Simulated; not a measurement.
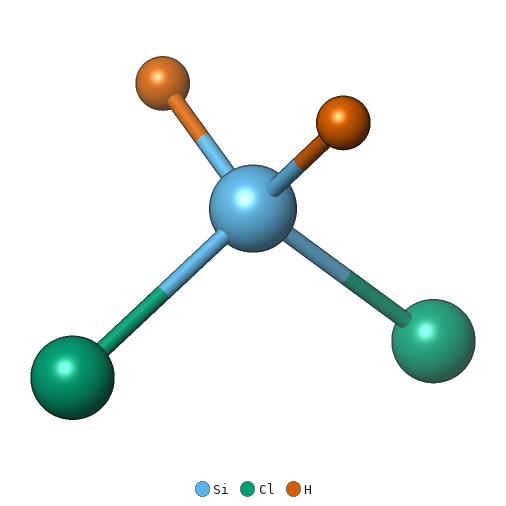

Rendered structure (ball-and-stick style). Every bond is drawn as one stick, whatever its order.

The geometry was computed by an optimisation with PBE0-D4/def2-TZVP.

Description:

The molecule is Cl₂H₂Si. The point group is C2v. Coordination: 1 Si tetrahedral.

The parts below concern this one geometry. Atoms keep their numbers from picture to picture.

### Vibrations

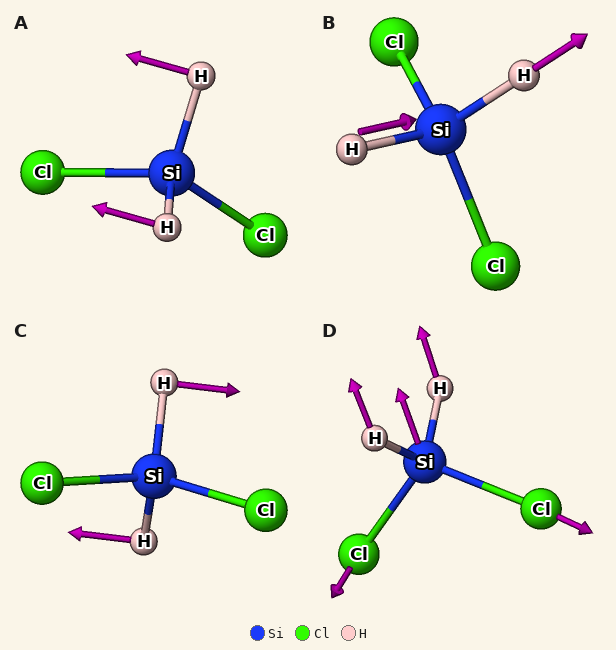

4 normal modes of one molecule or complex, as arrows. Harmonic vibrations computed with RKS PBE0-D4/def2-TZVP at a stationary point of the same level.

**Match the panels to the wavenumbers 529 cm⁻¹, 707 cm⁻¹, 870 cm⁻¹, 2283 cm⁻¹.**

A: 870 cm⁻¹, Cl–Si–H bending
B: 2283 cm⁻¹, out-of-phase stretching of 2 Si–H bonds
C: 707 cm⁻¹, Cl–Si–H bending
D: 529 cm⁻¹, in-phase stretching of 2 Cl–Si bonds

### Dipole moment

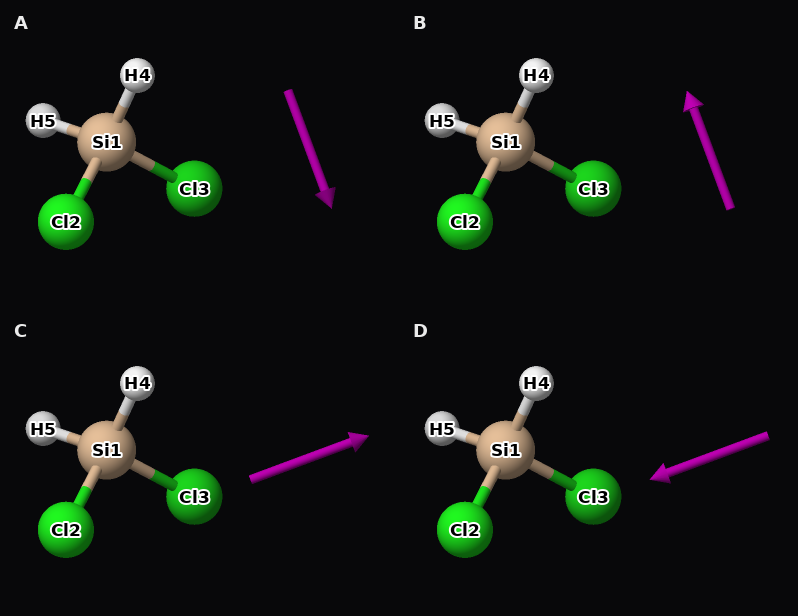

The same molecule four times, each with an arrow. Method: RKS PBE0-D4/def2-TZVP.

**Which arrow points along the dipole moment, from the negative to the positive end?**

B. The dipole moment is 1.15 D; it points from the side of Cl2, Cl3 to the side of H4, H5 (the outermost atoms at the two ends).

### Charges

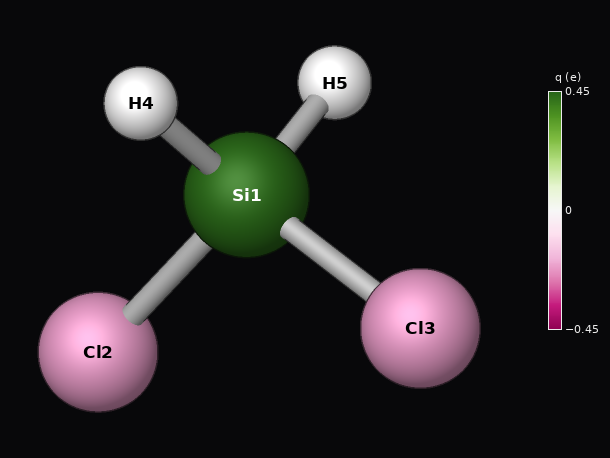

Atoms are coloured by their Mulliken charges. Method: RKS PBE0-D4/def2-TZVP.

Give the Mulliken charges atom by atom.

| atom | value (e) |
| --- | --- |
| Si1 | 0.44 |
| Cl2 | −0.22 |
| Cl3 | −0.22 |
| H4 | 0.00 |
| H5 | 0.00 |

Mulliken values depend strongly on the basis set and can even reverse the polarity of a bond.

Wall time of the runs with 5 atoms in the input: PBE0-D4/def2-TZVP relaxation, 2.8 s; PBE0-D4/def2-TZVP vibrational analysis, 8 s. They ran on 8 threads of Arm Neoverse V1. Launch command: `dft run in.yaml --threads 8 --pin off --events-out ev --progress --plain --max-ram 19148MiB`. Each time covers all that its run computed. The hosts were shared with other jobs. The program was a development build.
